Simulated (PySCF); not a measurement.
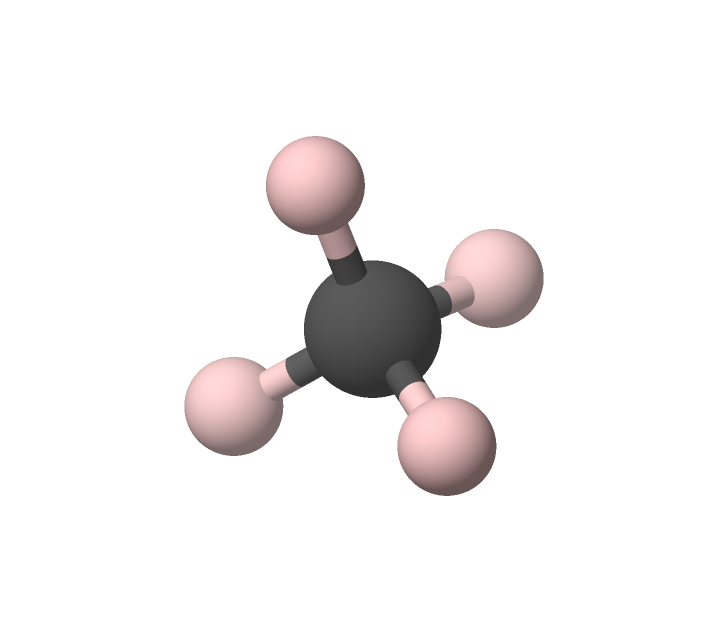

Source: calculation with PySCF.

Colours: carbon dark grey, hydrogen pink.

Identify the structure.

Formula CH₄. The point group is Td. Coordination: 1 C tetrahedral.

The PBE0-D4/def2-TZVP relaxation behind this (5 atoms in its input) took 2.4 s of wall time on 4 threads of Arm Neoverse V1. The host was shared, so the time is rough.
